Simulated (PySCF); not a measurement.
```xyz
13
charge 0, multiplicity 1
C     2.9374   -0.7827    0.7810
C     1.5548   -0.6847    0.9577
C     0.3387   -0.5678    0.8996
C    -1.1151   -0.5117    0.7379
C    -1.7514    0.1168   -0.2245
C    -2.9048    0.5550   -0.9775
C    -1.7064    1.0281   -1.3775
H     3.4300   -1.7403    1.1799
H     3.0370   -0.7211   -0.3149
H     3.2745    0.0766    1.4125
H    -1.6317   -1.1716    1.4029
H    -3.9555    0.8054   -1.0742
H    -1.2812    1.7725   -1.9726
```

Geometry: a frame of a GFN2-xTB molecular-dynamics simulation, not a minimum.

Describe the molecule in this file.

It has 13 atoms: 7 carbon and 6 hydrogen (C₇H₆). Its SMILES string is `CC#CC=C1C=C1`. Independent rings (smallest set): 1 of 3 members. Among its groups: alkene, alkyne. Coordination, clear cases only: 1 C tetrahedral; 1 C linear; 1 C trigonal planar.

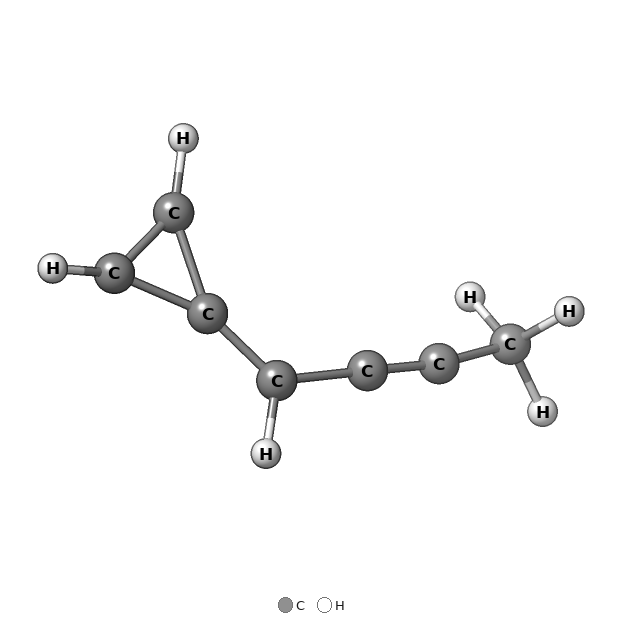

The PBE0/pcSseg-1 NMR shielding run behind this (13 atoms in its input) took 37 s of wall time on one thread (processor not recorded).
